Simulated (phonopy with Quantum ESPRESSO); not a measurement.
# Vibrational modes of PtSe₂

A single layer of PtSe₂ with a hexagonal cell, 2.6 Å from its lowest to its highest nuclei, a = 3.671 Å in the plane. Drawn are three of the zone-centre modes. The arrows give direction and relative size of each atom's displacement. Modes computed with LDA in Quantum ESPRESSO and phonopy from the forces in 1 × 1 × 1 supercells with displaced atoms (9 × 9 × 1 k-points for the unit cell).

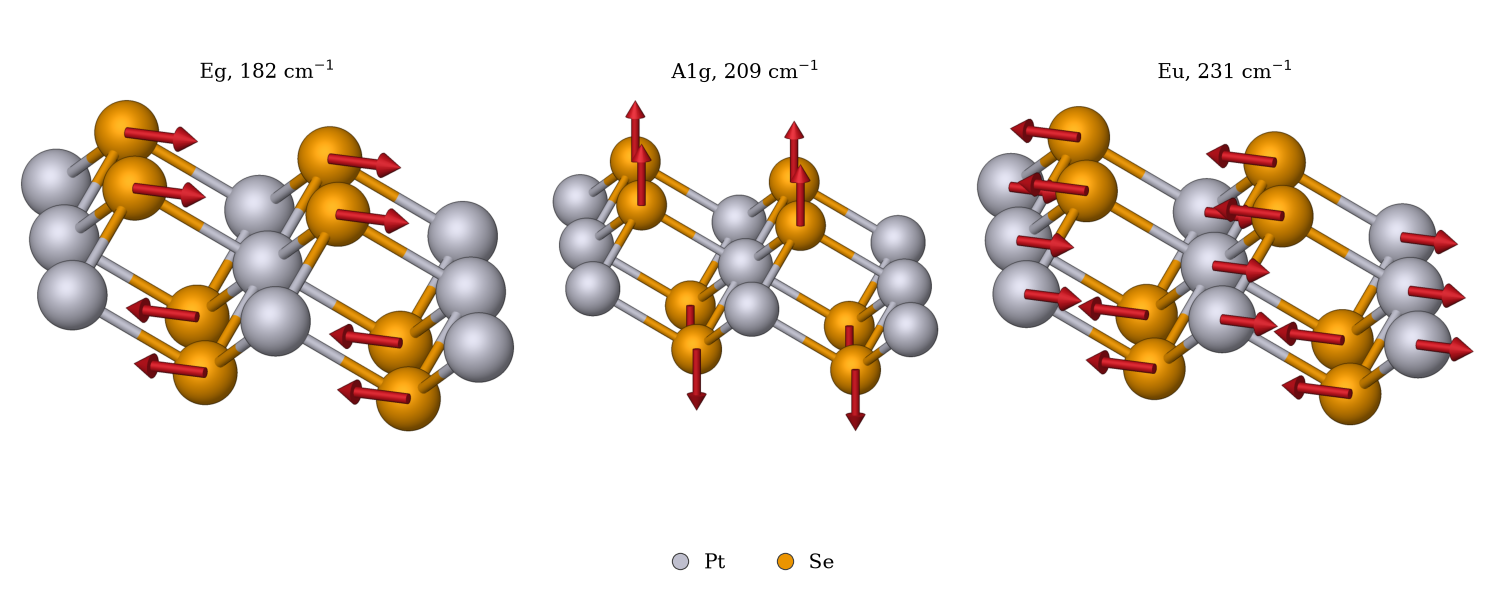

- The Eg mode at 182 cm⁻¹ is twofold, so the motion can also point elsewhere; in it only Se atoms move.
- The A1g mode at 209 cm⁻¹: the Pt atom stays at rest and the Se atoms move.
- The Eu mode at 231 cm⁻¹ is twofold, so the motion can also point elsewhere; in it Se has 55 % of the kinetic energy.

Run time: 2.1 min on 4 threads of Intel Xeon at 2.70GHz, shared host (Quantum ESPRESSO, forces on displaced supercells, LDA, PtSe2, 3 atoms, k-mesh 9×9×1, supercell 1×1×1).

[This study's Quantum ESPRESSO runs used version 7.5.]
